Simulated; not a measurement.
# Simulated scanning tunnelling microscopy of Pd(111)-(2x2)-Ag, hcp site

Constant-current images of Pd(111)-(2x2)-Ag, hcp site, simulated with PBE, 12 × 12 k-points in the plane, at a sample bias of −1 V and +1 V. Heights count from the topmost atom.

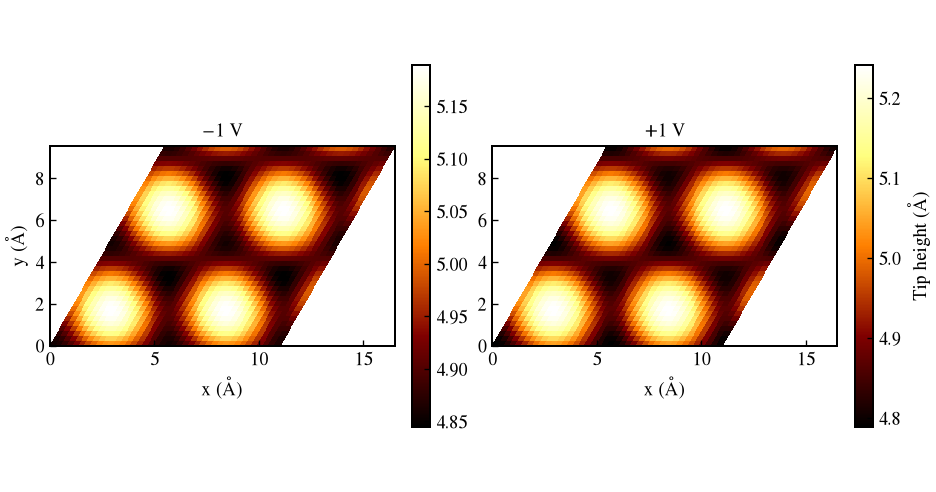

At −1 V, where electrons tunnel out of filled states of the sample, the tip stands highest over an Ag atom of the outermost layer, and its height varies by 0.34 Å. At +1 V, where electrons tunnel into empty states of the sample, the tip stands highest over an Ag atom of the outermost layer, and its height varies by 0.45 Å. Both polarities show the maximum at the same kind of site. The images rest on the density of states at the tip's centre (Tersoff–Hamann), without a real tip's shape or forces.

Cost of the run (SCF and DOS, PBE, AgPd16, 17 atoms, k-mesh 12×12×1, cutoff 420 eV): 1.9 min of wall time on 4 threads of Arm Neoverse V2, shared host.
